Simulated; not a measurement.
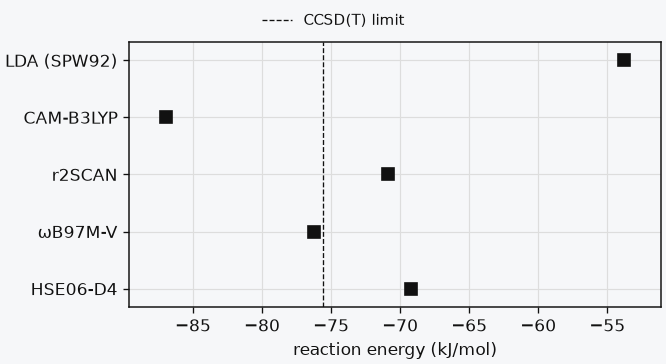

Electronic reaction energy of CH₈AlBSi₂ ([AlH2][CH]1[SiH2]B1[SiH3]) + HBr (Br) → AlH₂Br ([AlH2][Br]) + CH₇BSi₂ ([SiH3]B1C[SiH2]1) (SMILES in brackets) at several levels (functionals in def2-TZVPP unless a basis is named), isolated molecules at PBE0-D4 triple-zeta geometries, minima by their frequencies, no zero-point or thermal terms. The line is frozen-core CCSD(T) at the basis limit (MP2 extrapolated from triple and quadruple zeta, plus CCSD(T) less MP2 in a smaller set). No dispersion term is added to CAM-B3LYP and r2SCAN.

> Which level comes closest to the line (CCSD(T) limit), and which misses most?

Closest ωB97M-V (−76.3 kJ/mol), against −75.6 kJ/mol; farthest LDA (SPW92) (−53.8 kJ/mol).

> What do zero-point energy and temperature add?

Zero-point change 9.4 kJ/mol; at 298.15 K and 1 bar the CCSD(T) limit plus thermal terms gives an enthalpy of reaction of −68.0 and a free energy of −74.7 kJ/mol (harmonic PBE0-D4 modes, ideal gas).

Caveats: no scalar relativity up to krypton; outer-core shells are correlated without core-valence functions, which makes the correlated values less sure.
